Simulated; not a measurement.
## CH2N: frequency calculation

CH2N, multiplicity 2, computed with CCSD(T)/cc-pVDZ, UHF.

The geometry was optimised with CCSD(T)/cc-pVDZ.

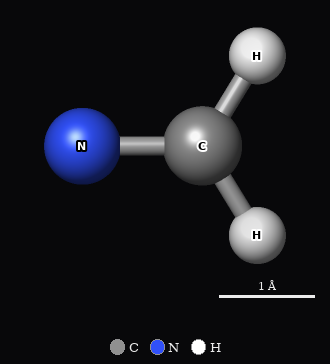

The input geometry (ball-and-stick view, seen on its broad side).

Input:
```yaml
crystal:
  periodic: [false, false, false]
  atoms:
    - symbol: C
      position_ang: [-0.016065, -0.012997, -0.017084]
    - symbol: N
      position_ang: [0.742033, 0.600251, 0.789389]
    - symbol: H
      position_ang: [-0.882360, 0.490834, -0.494430]
    - symbol: H
      position_ang: [0.156402, -1.078089, -0.277865]
basis:
  gaussian:
    orbitals: cc-pVDZ
correlation:
  method: ccsd_t
scf:
  omitted_lower_state_checks: [cluster_reference]
accuracy: high
phonons:
  temperatures: {t_min: 298.15, t_max: 298.15, t_step: 1}
magnetization:
  spin_polarized: true
  initial_magnetization: 1
```

Run as:
```bash
dft run run.yaml --threads 1 --pin off --max-ram 3480MiB --events-out events.jsonl --progress --plain --runs-dir runs
```

The program's output:
```
Functional definition: HF
  name "HF"
  exchange = exact_x
  correlation = 0
these checks for a lower state are left out or cut short: cluster_reference
844 factors; integrals over basis functions are off by at most 1.6e-9 eV
mean field evaluation 1: about -2540.7040 eV, gradient 1.5e1 eV
mean field evaluation 2: about -2540.7043 eV, gradient 1.5e1 eV
mean field evaluation 4: about -2542.3943 eV, gradient 2.8e0 eV
mean field evaluation 8: about -2542.5655 eV, gradient 6.7e-1 eV
mean field evaluation 16: about -2542.6434 eV, gradient 3.3e-8 eV
mean field -2542.64338394 eV, -93.4404208943 hartree, gradient 3.3e-8 eV, S^2 0.997552; 0 other end points of the search recorded, 0 dependent functions left out
2 core orbitals not correlated: weight in the atoms' cores, before any rotation towards them, 1.000 or more for the frozen orbitals, at most 0.000 for the correlated occupied ones
reference -2542.64338394 eV, -93.4404208943 hartree; 6, 5 occupied and 30, 31 virtual orbitals, 844 factors
second order -6.64520678 eV of doubles, -0.00000000 eV of singles
cycle   1  -7.16099850 eV  change   -5.2e-1 eV  update   8.5e-2
cycle   2  -7.52038616 eV  change   -3.6e-1 eV  update   4.4e-2
cycle   3  -7.69017949 eV  change   -1.7e-1 eV  update   3.1e-2
cycle   4  -7.72749108 eV  change   -3.7e-2 eV  update   1.5e-2
cycle   5  -7.72837317 eV  change   -8.8e-4 eV  update   4.2e-3
cycle   6  -7.73171647 eV  change   -3.3e-3 eV  update   1.9e-3
cycle   7  -7.73227581 eV  change   -5.6e-4 eV  update   8.5e-4
cycle   8  -7.73228060 eV  change   -4.8e-6 eV  update   4.1e-4
cycle   9  -7.73265017 eV  change   -3.7e-4 eV  update   1.7e-4
cycle  10  -7.73268494 eV  change   -3.5e-5 eV  update   4.9e-5
cycle  11  -7.73268580 eV  change   -8.6e-7 eV  update   1.7e-5
cycle  12  -7.73267552 eV  change    1.0e-5 eV  update   8.1e-6
cycle  13  -7.73267290 eV  change    2.6e-6 eV  update   3.6e-6
cycle  14  -7.73267371 eV  change   -8.1e-7 eV  update   1.2e-6
cycle  15  -7.73267404 eV  change   -3.3e-7 eV  update   3.8e-7
cycle  16  -7.73267413 eV  change   -8.6e-8 eV  update   1.1e-7
cycle  17  -7.73267413 eV  change   -2.4e-9 eV  update   5.0e-8
cycle  18  -7.73267420 eV  change   -6.7e-8 eV  update   3.1e-8
cycle  19  -7.73267386 eV  change    3.4e-7 eV  update   8.6e-8
cycle  20  -7.73267378 eV  change    7.9e-8 eV  update   3.6e-8
cycle  21  -7.73267372 eV  change    6.2e-8 eV  update   1.6e-8
cycle  22  -7.73267369 eV  change    2.7e-8 eV  update   9.1e-9
cycle  23  -7.73267367 eV  change    2.0e-8 eV  update   4.9e-9
cycle  24  -7.73267367 eV  change    5.6e-9 eV  update   1.9e-9
cycle  25  -7.73267367 eV  change   9.8e-11 eV  update  7.6e-10
perturbative correction -0.25565385 eV, -0.0093951057 hartree
the calculation of the forces begins
these checks for a lower state are left out or cut short: starts, cluster_reference, orbital_swaps, neighbouring_geometries, increment
844 factors; integrals over basis functions are off by at most 1.6e-9 eV
mean field -2542.64240130 eV, -93.4403847827 hartree, gradient 1.9e-8 eV, S^2 0.993252; 0 other end points of the search recorded, 0 dependent functions left out
[... from here on the field's lines of each further geometry are left out, up to the last ...]
2 core orbitals not correlated: weight in the atoms' cores, before any rotation towards them, 1.000 or more for the frozen orbitals, at most 0.000 for the correlated occupied ones
reference -2542.64417665 eV, -93.4404500258 hartree; 6, 5 occupied and 30, 31 virtual orbitals, 844 factors
second order -6.64470670 eV of doubles, -0.00000000 eV of singles
cycle   1  -7.16050732 eV  change   -5.2e-1 eV  update   8.5e-2
cycle   2  -7.51979555 eV  change   -3.6e-1 eV  update   4.4e-2
cycle   3  -7.68949861 eV  change   -1.7e-1 eV  update   3.1e-2
cycle   4  -7.72677127 eV  change   -3.7e-2 eV  update   1.5e-2
cycle   5  -7.72764711 eV  change   -8.8e-4 eV  update   4.2e-3
cycle   6  -7.73099093 eV  change   -3.3e-3 eV  update   1.9e-3
cycle   7  -7.73155051 eV  change   -5.6e-4 eV  update   8.5e-4
cycle   8  -7.73155470 eV  change   -4.2e-6 eV  update   4.1e-4
cycle   9  -7.73192470 eV  change   -3.7e-4 eV  update   1.7e-4
cycle  10  -7.73195913 eV  change   -3.4e-5 eV  update   4.8e-5
cycle  11  -7.73196022 eV  change   -1.1e-6 eV  update   1.7e-5
cycle  12  -7.73195013 eV  change    1.0e-5 eV  update   8.1e-6
cycle  13  -7.73194766 eV  change    2.5e-6 eV  update   3.6e-6
cycle  14  -7.73194832 eV  change   -6.5e-7 eV  update   1.2e-6
cycle  15  -7.73194869 eV  change   -3.7e-7 eV  update   3.7e-7
cycle  16  -7.73194864 eV  change    5.2e-8 eV  update   1.1e-7
cycle  17  -7.73194877 eV  change   -1.3e-7 eV  update   5.2e-8
cycle  18  -7.73194884 eV  change   -6.7e-8 eV  update   3.4e-8
cycle  19  -7.73194834 eV  change    5.0e-7 eV  update   1.1e-7
cycle  20  -7.73194831 eV  change    2.9e-8 eV  update   4.1e-8
cycle  21  -7.73194827 eV  change    4.2e-8 eV  update   1.8e-8
cycle  22  -7.73194827 eV  change    4.3e-9 eV  update   7.6e-9
cycle  23  -7.73194826 eV  change    7.7e-9 eV  update   4.1e-9
cycle  24  -7.73194825 eV  change    7.9e-9 eV  update   1.9e-9
cycle  25  -7.73194825 eV  change    2.2e-9 eV  update  6.0e-10
cycle  26  -7.73194825 eV  change   5.1e-10 eV  update  1.9e-10
perturbative correction -0.25556289 eV, -0.0093917630 hartree
the calculation of the forces begins
these checks for a lower state are left out or cut short: starts, cluster_reference, orbital_swaps, neighbouring_geometries, increment
844 factors; integrals over basis functions are off by at most 1.6e-9 eV
mean field -2542.64253874 eV, -93.4403898337 hartree, gradient 1.8e-8 eV, S^2 0.997626; 0 other end points of the search recorded, 0 dependent functions left out
2 core orbitals not correlated: weight in the atoms' cores, before any rotation towards them, 1.000 or more for the frozen orbitals, at most 0.000 for the correlated occupied ones
reference -2542.64253874 eV, -93.4403898337 hartree; 6, 5 occupied and 30, 31 virtual orbitals, 844 factors
second order -6.64570778 eV of doubles, -0.00000000 eV of singles
cycle   1  -7.16149036 eV  change   -5.2e-1 eV  update   8.5e-2
cycle   2  -7.52097977 eV  change   -3.6e-1 eV  update   4.4e-2
cycle   3  -7.69086259 eV  change   -1.7e-1 eV  update   3.1e-2
cycle   4  -7.72821461 eV  change   -3.7e-2 eV  update   1.5e-2
cycle   5  -7.72910373 eV  change   -8.9e-4 eV  update   4.2e-3
cycle   6  -7.73244493 eV  change   -3.3e-3 eV  update   1.9e-3
cycle   7  -7.73300570 eV  change   -5.6e-4 eV  update   8.5e-4
cycle   8  -7.73301019 eV  change   -4.5e-6 eV  update   4.1e-4
cycle   9  -7.73337950 eV  change   -3.7e-4 eV  update   1.7e-4
cycle  10  -7.73341429 eV  change   -3.5e-5 eV  update   4.9e-5
cycle  11  -7.73341516 eV  change   -8.7e-7 eV  update   1.7e-5
cycle  12  -7.73340505 eV  change    1.0e-5 eV  update   8.1e-6
cycle  13  -7.73340246 eV  change    2.6e-6 eV  update   3.6e-6
cycle  14  -7.73340338 eV  change   -9.2e-7 eV  update   1.2e-6
cycle  15  -7.73340391 eV  change   -5.3e-7 eV  update   3.8e-7
cycle  16  -7.73340388 eV  change    2.9e-8 eV  update   1.2e-7
cycle  17  -7.73340396 eV  change   -7.6e-8 eV  update   4.8e-8
cycle  18  -7.73340400 eV  change   -4.0e-8 eV  update   2.9e-8
cycle  19  -7.73340324 eV  change    7.5e-7 eV  update   1.8e-7
cycle  20  -7.73340313 eV  change    1.2e-7 eV  update   7.5e-8
cycle  21  -7.73340296 eV  change    1.7e-7 eV  update   3.6e-8
cycle  22  -7.73340291 eV  change    5.2e-8 eV  update   1.8e-8
cycle  23  -7.73340288 eV  change    3.2e-8 eV  update   8.7e-9
cycle  24  -7.73340287 eV  change    8.9e-9 eV  update   2.6e-9
cycle  25  -7.73340287 eV  change    1.1e-9 eV  update   1.0e-9
perturbative correction -0.25574554 eV, -0.0093984753 hartree
the calculation of the forces begins
Total energy: -2550.63171146 eV, -93.7339865159 hartree
Atom 0 at    -0.016065    -0.012997    -0.017084 Å, force     0.000121     0.000086     0.000037 eV/Å
Atom 1 at     0.742033     0.600251     0.789389 Å, force    -0.000511    -0.000409    -0.000515 eV/Å
Atom 2 at    -0.882360     0.490834    -0.494430 Å, force    -0.000371     0.001016     0.000121 eV/Å
Atom 3 at     0.156402    -1.078089    -0.277865 Å, force     0.000760    -0.000692     0.000357 eV/Å
Dipole moment:    -0.278088    -0.224954    -0.295836 e Å
Vibrations: 930.14 965.59 1374.76 1682.39 3011.61 3083.78 cm⁻¹, zero-point energy 0.684905 eV
Checks for a lower state left out: cluster_reference
```

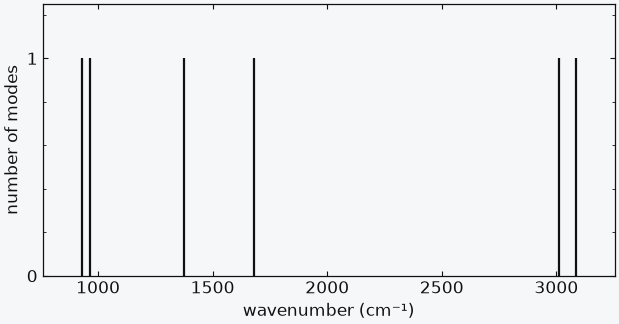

Harmonic vibrational wavenumbers from the force constants; neighbouring modes closer than 10 cm⁻¹ are counted in one stick. 6 modes from 930 to 3084 cm⁻¹, none imaginary.

Summary:

| quantity | value |
| --- | --- |
| outcome | converged |
| total energy | −93.733987 hartree |
| SCF energy | −93.440421 hartree |
| MP2 energy | −93.684628 hartree |
| CCSD energy | −93.724591 hartree |
| correlation energy | −0.293566 hartree |
| (T) correction | −0.009395 hartree |
| basis functions | 38 |
| largest force | 0.001 eV/Å |
| T1 diagnostic | 0.050 |
| ⟨S²⟩ | 0.998 |
| SCF solution under orbital rotations | stable |
| zero-point energy | 0.025170 hartree |
| wavenumbers, lowest and highest | 930 and 3084 cm⁻¹ |
| hardware | 1 thread of AMD EPYC (Zen 2), 12 GiB of memory available, shared host |
| wall time | 71 s |
| peak memory | 0.23 GiB |

Notes:

⟨S²⟩ is 1.00 against 0.75 for a pure state: the solution is spin-contaminated.
